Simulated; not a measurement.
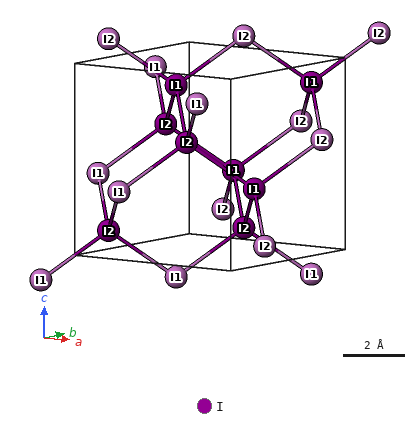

**Figure 1.** The structure as given in the input (ball-and-stick view of the cell 4 times as large as that of the calculation, set on its symmetry axes, seen at an oblique angle; neighbours outside the cell are drawn fainter; atoms are numbered from 1 in the order of the input). An atom can appear more than once, as a periodic image.

# I: geometry relaxation (part 1 of 2)

System: I (Fd-3m, 2 atoms in the cell).
Method: DFT, PBE, PAW with the program's default frozen-core files, scalar-relativistic, no spin polarisation.

The structure was built on a prototype by a generator; it need not be a known phase. Its volume is 0.96 times that of the source entry. It belongs to a series of runs on one base structure; here: diamond relaxed under pressure, PAW files. Figures and captions count atoms from 1; the log counts them from 0 in places.

### Output
```
Engine: dft, aarch64-unknown-linux-gnu
Pseudopotentials: kind: paw
Pseudopotential: I, paw, valence charge 17, recommended cutoff 420 eV (normal), I.paw
Functional definition: PBE
  parameter kappa = 0.804
  parameter beta = 0.06672455060314922
  exchange = pbe_x(kappa = kappa, mu = beta*pi^2/3)
  correlation = pbe_c(beta = beta)
Crystal: 2 atoms, lattice volume = 66.981 Å³
Basis set: ecut = 420 eV, 1363 PW (Γ), exchange–correlation on 64×64×64 points (8 copies of the dense FFT grid, shifted against one another)
Bands: 21, of which v1, the nominal top of the filled ones, is band 17 counted from 1 (16 counted from 0)
Symmetry: 48 space group operations
Space group: Fd-3m (ITA 227), of the structure as read, at distance tolerance 4.1e-5 Å
k-points: 47 of 1000
Non-local potential: I, projectors of the file, l = 0: 2, l = 1: 2, l = 2: 2, l = 3: 2
PAW form: soft (Blöchl's): semilocal exchange-correlation on the pseudo side does not see the compensation charge
PAW one-centre angular grid: I, 590 points (default); XC on 64 Gauss nodes
Initial density: superposition of atomic densities (neutral atoms: chi_scale 0, normalization atom), corrected by the library's trained network
Initial wavefunctions: pseudopotential atomic-orbital guess
Functional: x = pbe(κ = 0.804, μ = 0.2195149727645171), c = pbe(β = 0.06672455060314922)
SCF iter   1: F=—  HF=-15022.187151 eV  |F-HF|=—  |Δ(HF+E_count)|=         —  Δρ=3.20e-3  dr2=5.31e-3  ethr=1.77e-3  ⟨swp⟩=7.1  Hψ=5387  notcnv=0
preconditioner: auto → LDOS  [metal: Δε(μ)=0.016 eV  Ē_g=10.904 eV  σ=0.050 eV  W_gap=0.08  n_scr=14 (ndim 8)  ℏωp=17.0 eV  f_vac=0.134  D(μ)=2.19/eV (n_scr^D=14)  β→1.0]
SCF iter   2: F=—  HF=-15022.188335 eV  |F-HF|=—  |Δ(HF+E_count)|=   1.18e-3  Δρ=5.76e-4  dr2=1.98e-4  ethr=1.56e-5  ⟨swp⟩=2.4  Hψ=1822  notcnv=0
SCF iter   3: F=—  HF=-15022.188602 eV  |F-HF|=—  |Δ(HF+E_count)|=   2.66e-4  Δρ=1.44e-4  dr2=1.65e-5  ethr=5.82e-7  ⟨swp⟩=2.0  Hψ=1338  notcnv=0
SCF iter   4: F=—  HF=-15022.188608 eV  |F-HF|=—  |Δ(HF+E_count)|=   6.08e-6  Δρ=6.16e-5  dr2=1.58e-6  ethr=4.85e-8  ⟨swp⟩=2.0  Hψ=1812  notcnv=0
SCF iter   5: F=—  HF=-15022.188607 eV  |F-HF|=—  |Δ(HF+E_count)|=   8.31e-7  Δρ=1.13e-5  dr2=1.02e-7  ethr=4.64e-9  ⟨swp⟩=2.0  Hψ=1798  notcnv=0
SCF iter   6: F=-15022.188607 eV  HF=-15022.188607 eV  |F-HF|=2.22e-9  |Δ(HF+E_count)|=   8.80e-8  Δρ=1.79e-6  dr2=1.90e-9  ethr=2.94e-10  ⟨swp⟩=11.5  Hψ=6615  notcnv=0
SCF 1 converged in 6 iterations: F = -15022.188607 eV  dr2 = 1.90e-9
  greatest PAW one-centre occupation: 0.999 electrons in one spin orbital (limit 2), on the I atom at site 1 (counted from 0), in its partial waves of l = 2
relax step   1: F+E_penalty+E_count = -15022.18860700 eV  Δ(F+E_penalty+E_count) = +0.000e0 eV  max|allowed force component| = 5.782e-18 eV/Å  Δτ_max = 0.0000 Å  P = +26.016 GPa  Ω = 66.981 Å³  (6 SCF iters, dr2 threshold 1.00e-7 eV, accepted)
Crystal: 2 atoms, lattice volume = 77.262 Å³
Basis set: ecut = 420 eV, 1459 PW (Γ), exchange–correlation on 64×64×64 points (8 copies of the dense FFT grid, shifted against one another)
Initial density: handed on by an earlier stage of this run
Initial wavefunctions: those handed on with the density
iter 1 solved again at ethr=2.59e-6 eV; its pass at ethr=3.10e-3 eV (dr2=8.80e-4 eV) is discarded
SCF iter   1: F=—  HF=-15023.448564 eV  |F-HF|=—  |Δ(HF+E_count)|=         —  Δρ=1.21e-3  dr2=8.10e-4  ethr=2.59e-6  ⟨swp⟩=2.4  Hψ=7322  notcnv=0
preconditioner: auto → LDOS  [metal: Δε(μ)=0.022 eV  Ē_g=10.473 eV  σ=0.050 eV  W_gap=0.11  n_scr=14 (ndim 8)  ℏωp=15.8 eV  f_vac=0.193  D(μ)=2.60/eV (n_scr^D=14)  β→1.0]
SCF iter   2: F=—  HF=-15023.448447 eV  |F-HF|=—  |Δ(HF+E_count)|=   1.16e-4  Δρ=2.42e-4  dr2=3.60e-5  ethr=2.38e-6  ⟨swp⟩=2.0  Hψ=1792  notcnv=0
SCF iter   3: F=—  HF=-15023.448474 eV  |F-HF|=—  |Δ(HF+E_count)|=   2.64e-5  Δρ=1.09e-4  dr2=1.23e-5  ethr=1.06e-7  ⟨swp⟩=2.0  Hψ=1794  notcnv=0
SCF iter   4: F=—  HF=-15023.448472 eV  |F-HF|=—  |Δ(HF+E_count)|=   2.19e-6  Δρ=5.58e-5  dr2=1.28e-6  ethr=3.63e-8  ⟨swp⟩=2.0  Hψ=1794  notcnv=0
SCF iter   5: F=-15023.448471 eV  HF=-15023.448471 eV  |F-HF|=8.78e-9  |Δ(HF+E_count)|=   1.40e-7  Δρ=6.94e-6  dr2=2.95e-8  ethr=5.88e-10  ⟨swp⟩=11.6  Hψ=7698  notcnv=0
SCF 2 converged in 5 iterations: F = -15023.448471 eV  dr2 = 2.95e-8
relax step   2: F+E_penalty+E_count = -15023.44847138 eV  Δ(F+E_penalty+E_count) = -1.260e0 eV  max|allowed force component| = 3.354e-17 eV/Å  Δτ_max = 0.0000 Å  P = +14.416 GPa  Ω = 77.262 Å³  energy of the carried Pulay correction = -1.379e-3 eV  (5 SCF iters, dr2 threshold 2.00e-7 eV, accepted)
Crystal: 2 atoms, lattice volume = 84.531 Å³
Basis set: ecut = 420 eV, 1639 PW (Γ), exchange–correlation on 64×64×64 points (8 copies of the dense FFT grid, shifted against one another)
iter 1 solved again at ethr=2.40e-6 eV; its pass at ethr=3.10e-3 eV (dr2=8.15e-4 eV) is discarded
SCF iter   1: F=—  HF=-15023.979491 eV  |F-HF|=—  |Δ(HF+E_count)|=         —  Δρ=8.03e-4  dr2=5.15e-4  ethr=2.40e-6  ⟨swp⟩=3.2  Hψ=7196  notcnv=0
preconditioner: auto → LDOS  [metal: Δε(μ)=0.013 eV  Ē_g=10.252 eV  σ=0.050 eV  W_gap=0.06  n_scr=14 (ndim 8)  ℏωp=15.1 eV  f_vac=0.227  D(μ)=2.82/eV (n_scr^D=14)  β→1.0]
SCF iter   2: F=—  HF=-15023.979378 eV  |F-HF|=—  |Δ(HF+E_count)|=   1.13e-4  Δρ=1.92e-4  dr2=2.76e-5  ethr=1.51e-6  ⟨swp⟩=2.0  Hψ=1755  notcnv=0
SCF iter   3: F=—  HF=-15023.979386 eV  |F-HF|=—  |Δ(HF+E_count)|=   7.82e-6  Δρ=8.75e-5  dr2=8.97e-6  ethr=8.12e-8  ⟨swp⟩=2.0  Hψ=1795  notcnv=0
SCF iter   4: F=—  HF=-15023.979382 eV  |F-HF|=—  |Δ(HF+E_count)|=   3.60e-6  Δρ=2.79e-5  dr2=3.56e-7  ethr=2.64e-8  ⟨swp⟩=2.0  Hψ=1795  notcnv=0
SCF iter   5: F=-15023.979382 eV  HF=-15023.979382 eV  |F-HF|=1.41e-8  |Δ(HF+E_count)|=   8.77e-9  Δρ=3.08e-6  dr2=5.90e-9  ethr=5.88e-10  ⟨swp⟩=11.4  Hψ=7552  notcnv=0
SCF 3 converged in 5 iterations: F = -15023.979382 eV  dr2 = 5.90e-9
relax step   3: F+E_penalty+E_count = -15023.97938233 eV  Δ(F+E_penalty+E_count) = -5.309e-1 eV  max|allowed force component| = 2.139e-17 eV/Å  Δτ_max = 0.0000 Å  P = +9.333 GPa  Ω = 84.531 Å³  energy of the carried Pulay correction = -2.242e-3 eV  (5 SCF iters, dr2 threshold 2.00e-7 eV, accepted)
Crystal: 2 atoms, lattice volume = 86.832 Å³
Basis set: ecut = 420 eV, 1687 PW (Γ), exchange–correlation on 64×64×64 points (8 copies of the dense FFT grid, shifted against one another)
iter 1 solved again at ethr=2.41e-7 eV; its pass at ethr=3.10e-3 eV (dr2=8.19e-5 eV) is discarded
SCF iter   1: F=—  HF=-15024.103848 eV  |F-HF|=—  |Δ(HF+E_count)|=         —  Δρ=2.31e-4  dr2=4.89e-5  ethr=2.41e-7  ⟨swp⟩=2.9  Hψ=6784  notcnv=0
preconditioner: auto → LDOS  [metal: Δε(μ)=0.012 eV  Ē_g=10.196 eV  σ=0.050 eV  W_gap=0.06  n_scr=14 (ndim 8)  ℏωp=14.9 eV  f_vac=0.232  D(μ)=2.90/eV (n_scr^D=14)  β→1.0]
SCF iter   2: F=—  HF=-15024.103831 eV  |F-HF|=—  |Δ(HF+E_count)|=   1.69e-5  Δρ=6.28e-5  dr2=2.69e-6  ethr=1.44e-7  ⟨swp⟩=2.0  Hψ=1794  notcnv=0
SCF iter   3: F=—  HF=-15024.103832 eV  |F-HF|=—  |Δ(HF+E_count)|=   8.51e-7  Δρ=3.02e-5  dr2=1.04e-6  ethr=5.88e-10  ⟨swp⟩=12.6  Hψ=9347  notcnv=0
SCF iter   4: F=-15024.103831 eV  HF=-15024.103831 eV  |F-HF|=8.01e-9  |Δ(HF+E_count)|=   4.84e-7  Δρ=6.76e-6  dr2=2.59e-8  ethr=5.88e-10  ⟨swp⟩=7.8  Hψ=7417  notcnv=0
SCF 4 converged in 4 iterations: F = -15024.103831 eV  dr2 = 2.59e-8
relax step   4: F+E_penalty+E_count = -15024.10383131 eV  Δ(F+E_penalty+E_count) = -1.244e-1 eV  max|allowed force component| = 1.850e-17 eV/Å  Δτ_max = 0.0000 Å  P = +8.056 GPa  Ω = 86.832 Å³  energy of the carried Pulay correction = -2.498e-3 eV  (4 SCF iters, dr2 threshold 2.00e-7 eV, accepted)
Crystal: 2 atoms, lattice volume = 87.121 Å³
iter 1 solved again at ethr=1.10e-7 eV; its pass at ethr=3.10e-3 eV (dr2=3.74e-5 eV) is discarded
SCF iter   1: F=—  HF=-15024.118209 eV  |F-HF|=—  |Δ(HF+E_count)|=         —  Δρ=3.20e-5  dr2=9.10e-7  ethr=1.10e-7  ⟨swp⟩=3.0  Hψ=6431  notcnv=0
preconditioner: auto → LDOS  [metal: Δε(μ)=0.012 eV  Ē_g=10.190 eV  σ=0.050 eV  W_gap=0.06  n_scr=14 (ndim 8)  ℏωp=14.9 eV  f_vac=0.232  D(μ)=2.91/eV (n_scr^D=14)  β→1.0]
SCF iter   2: F=-15024.118205 eV  HF=-15024.118205 eV  |F-HF|=7.12e-9  |Δ(HF+E_count)|=   3.66e-6  Δρ=7.81e-6  dr2=5.88e-8  ethr=1.78e-10  ⟨swp⟩=9.1  Hψ=7772  notcnv=0
SCF 5 converged in 2 iterations: F = -15024.118205 eV  dr2 = 5.88e-8
relax step   5: F+E_penalty+E_count = -15024.11820491 eV  Δ(F+E_penalty+E_count) = -1.437e-2 eV  max|allowed force component| = 1.561e-17 eV/Å  Δτ_max = 0.0000 Å  P = +7.904 GPa  Ω = 87.121 Å³  energy of the carried Pulay correction = -2.530e-3 eV  (2 SCF iters, dr2 threshold 6.06e-8 eV, accepted)
Basis set: ecut = 420 eV, 1687 PW (Γ), exchange–correlation on 72×72×72 points (8 copies of the dense FFT grid, shifted against one another)
Initial wavefunctions: pseudopotential atomic-orbital guess (no wavefunctions were taken with the density)
iter 1 solved again at ethr=7.38e-7 eV; its pass at ethr=3.10e-3 eV (dr2=2.51e-4 eV) is discarded
SCF iter   1: F=—  HF=-15024.081039 eV  |F-HF|=—  |Δ(HF+E_count)|=         —  Δρ=2.18e-3  dr2=1.47e-4  ethr=7.38e-7  ⟨swp⟩=3.0  Hψ=7748  notcnv=0
preconditioner: auto → LDOS  [metal: Δε(μ)=0.009 eV  Ē_g=10.153 eV  σ=0.050 eV  W_gap=0.05  n_scr=14 (ndim 8)  ℏωp=14.9 eV  f_vac=0.232  D(μ)=2.93/eV (n_scr^D=14)  β→1.0]
SCF iter   2: F=—  HF=-15024.122589 eV  |F-HF|=—  |Δ(HF+E_count)|=   4.15e-2  Δρ=9.78e-5  dr2=2.44e-5  ethr=4.33e-7  ⟨swp⟩=2.9  Hψ=1624  notcnv=0
SCF iter   3: F=—  HF=-15024.122621 eV  |F-HF|=—  |Δ(HF+E_count)|=   3.23e-5  Δρ=5.56e-5  dr2=5.11e-6  ethr=7.16e-8  ⟨swp⟩=2.0  Hψ=1285  notcnv=0
SCF iter   4: F=—  HF=-15024.122646 eV  |F-HF|=—  |Δ(HF+E_count)|=   2.49e-5  Δρ=9.70e-6  dr2=4.25e-8  ethr=1.50e-8  ⟨swp⟩=2.0  Hψ=1348  notcnv=0
SCF iter   5: F=—  HF=-15024.122646 eV  |F-HF|=—  |Δ(HF+E_count)|=   4.71e-7  Δρ=3.10e-6  dr2=8.02e-9  ethr=1.25e-10  ⟨swp⟩=2.0  Hψ=1826  notcnv=0
SCF iter   6: F=—  HF=-15024.122646 eV  |F-HF|=—  |Δ(HF+E_count)|=   1.27e-8  Δρ=1.39e-6  dr2=1.50e-9  ethr=2.36e-11  ⟨swp⟩=3.0  Hψ=1893  notcnv=0
SCF iter   7: F=—  HF=-15024.122646 eV  |F-HF|=—  |Δ(HF+E_count)|=   1.00e-9  Δρ=3.47e-7  dr2=1.62e-10  ethr=4.42e-12  ⟨swp⟩=3.0  Hψ=1952  notcnv=0
SCF iter   8: F=-15024.122646 eV  HF=-15024.122646 eV  |F-HF|=5.46e-12  |Δ(HF+E_count)|=  2.91e-11  Δρ=3.81e-8  dr2=2.43e-12  ethr=1.00e-12  ⟨swp⟩=6.1  Hψ=5380  notcnv=0
SCF 6 converged in 8 iterations: F = -15024.122646 eV  dr2 = 2.43e-12
relax step   6: F+E_penalty+E_count = -15024.12264644 eV  Δ(F+E_penalty+E_count) = -4.442e-3 eV  max|allowed force component| = 1.561e-17 eV/Å  Δτ_max = 0.0000 Å  P = +8.024 GPa  Ω = 87.121 Å³  stress off target by 1.24e-1 GPa  SCF on the basis re-selected at this cell (its energy is not comparable with the rows above)  (8 SCF iters)
basis re-selected at this cell: Δ(F+E_penalty+E_count) = -4.442e-3 eV, ΔP = +0.120 GPa vs the last step (what re-selecting the basis moved, of the pressure what is left beyond the Pulay correction that the steps carried, after the strain that the cell walked since its last selection, with what the two solves' SCF thresholds leave and, on support functions, any second-order correction that the steps lacked; it is no measure of the basis error at this ecutwfc). The dense FFT grid was sized anew with the basis: this SCF ran on 36×36×36 points, the steps before it on 32×32×32, so part of this shift can come from that change (see relax.cell in the input reference). This SCF's stress stands 1.24e-1 GPa from its target on what of the cell is left free (relax.cell.stress_tol is 3.00e-2 GPa) and its largest allowed force component is 1.56e-17 eV/Å (relax.f_tol is 5.00e-3 eV/Å): not within both, so this SCF does not close the relaxation
Crystal: 2 atoms, lattice volume = 87.359 Å³
iter 1 solved again at ethr=1.42e-8 eV; its pass at ethr=3.10e-3 eV (dr2=4.81e-6 eV) is discarded
SCF iter   1: F=—  HF=-15024.134447 eV  |F-HF|=—  |Δ(HF+E_count)|=         —  Δρ=2.46e-5  dr2=5.10e-7  ethr=1.42e-8  ⟨swp⟩=3.5  Hψ=6220  notcnv=0
preconditioner: auto → LDOS  [metal: Δε(μ)=0.011 eV  Ē_g=10.184 eV  σ=0.050 eV  W_gap=0.06  n_scr=14 (ndim 8)  ℏωp=14.9 eV  f_vac=0.234  D(μ)=2.92/eV (n_scr^D=14)  β→1.0]
SCF iter   2: F=-15024.134446 eV  HF=-15024.134446 eV  |F-HF|=2.59e-9  |Δ(HF+E_count)|=   8.91e-7  Δρ=5.72e-6  dr2=2.70e-8  ethr=1.14e-10  ⟨swp⟩=9.4  Hψ=7744  notcnv=0
SCF 7 converged in 2 iterations: F = -15024.134446 eV  dr2 = 2.70e-8
relax step   7: F+E_penalty+E_count = -15024.13444635 eV  Δ(F+E_penalty+E_count) = -1.180e-2 eV  max|allowed force component| = 1.446e-17 eV/Å  Δτ_max = 0.0000 Å  P = +7.908 GPa  Ω = 87.359 Å³  energy of the carried Pulay correction = -2.469e-5 eV  (2 SCF iters, dr2 threshold 3.86e-8 eV, accepted)
iter 1 solved again at ethr=3.20e-7 eV; its pass at ethr=3.10e-3 eV (dr2=1.09e-4 eV) is discarded
SCF iter   1: F=—  HF=-15024.134477 eV  |F-HF|=—  |Δ(HF+E_count)|=         —  Δρ=5.84e-6  dr2=2.32e-8  ethr=3.20e-7  ⟨swp⟩=3.0  Hψ=7783  notcnv=0
eigensolver tolerance schedule: the retry pair's looser diagonalisation over-reported the residual by 4692.05 of it (diagonalisation noise at 0.94 of the residual, at the tolerance the schedule requests for it); recorded, not acted on — ethr = c·dr2/N_el stays at c = 1.0e-1
SCF iter   2: F=—  HF=-15024.134476 eV  |F-HF|=—  |Δ(HF+E_count)|=   8.41e-7  Δρ=2.52e-6  dr2=8.75e-9  ethr=6.83e-11  ⟨swp⟩=3.0  Hψ=1974  notcnv=0
SCF iter   3: F=—  HF=-15024.134476 eV  |F-HF|=—  |Δ(HF+E_count)|=   2.34e-9  Δρ=1.00e-6  dr2=6.30e-10  ethr=2.57e-11  ⟨swp⟩=2.0  Hψ=1752  notcnv=0
SCF iter   4: F=—  HF=-15024.134476 eV  |F-HF|=—  |Δ(HF+E_count)|=  1.75e-10  Δρ=2.99e-7  dr2=3.72e-11  ethr=1.85e-12  ⟨swp⟩=2.0  Hψ=1796  notcnv=0
SCF iter   5: F=-15024.134476 eV  HF=-15024.134476 eV  |F-HF|=3.64e-12  |Δ(HF+E_count)|=  2.18e-11  Δρ=6.24e-8  dr2=2.34e-12  ethr=1.00e-12  ⟨swp⟩=7.6  Hψ=4999  notcnv=0
SCF 8 converged in 5 iterations: F = -15024.134476 eV  dr2 = 2.34e-12
relax step   8: F+E_penalty+E_count = -15024.13447630 eV  Δ(F+E_penalty+E_count) = -2.994e-5 eV  max|allowed force component| = 1.388e-17 eV/Å  Δτ_max = 0.0000 Å  P = +7.907 GPa  Ω = 87.359 Å³  stress off target by 7.37e-3 GPa  SCF on the basis re-selected at this cell (its energy is not comparable with the rows above)  (5 SCF iters)
```

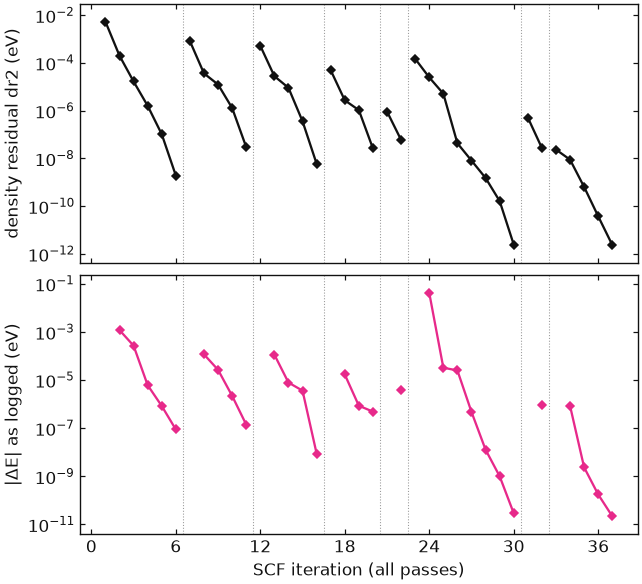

**Figure 2.** Convergence of the self-consistent field: density residual dr2 and size of the energy change against the SCF iteration. The dotted lines part the SCF passes of the relaxation: geometry steps, rejected trials and re-solves on a re-selected basis. The 8 passes take 2 to 8 iterations each, 37 in all.

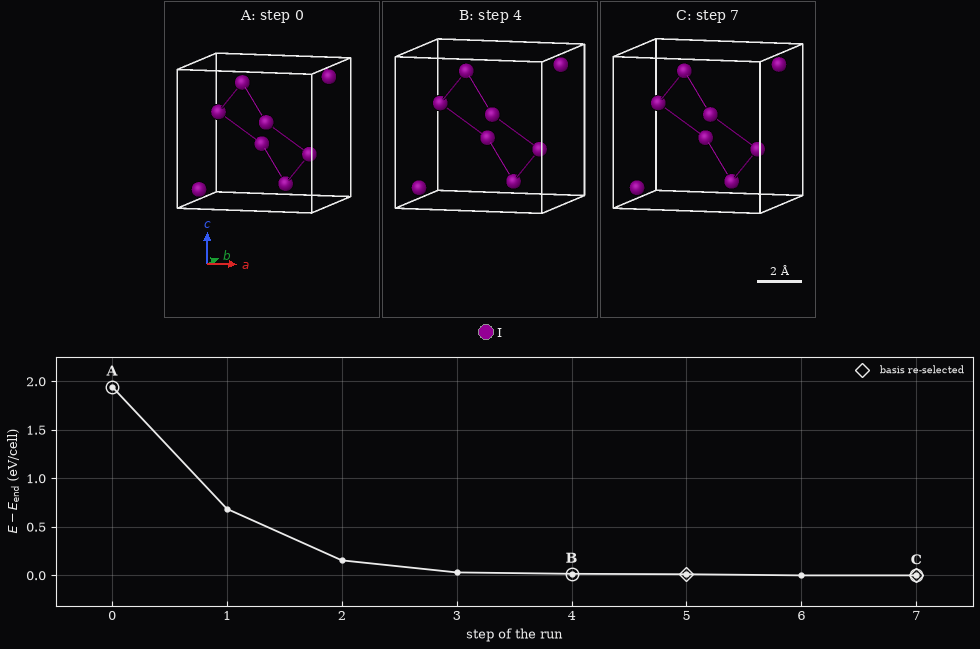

**Figure 3.** Frames of the relaxation (ball-and-stick view of the cell 4 times as large as that of the calculation, set on its symmetry axes, seen slightly off an axis) above the curves, on which the letters mark them (the first geometry is step 0 here and step 1 in the log).

Run time: the run behind this (2 atoms in its input) took 35 s (wall time) on one thread of Arm Neoverse V2, with a peak memory of 0.37 GiB. The command was `dft run input.yaml --threads 1 --pin off --max-ram 3584MiB --backend cpu --events-out ev --progress --plain --runs-dir out`. The host was shared, and the program was a development build.
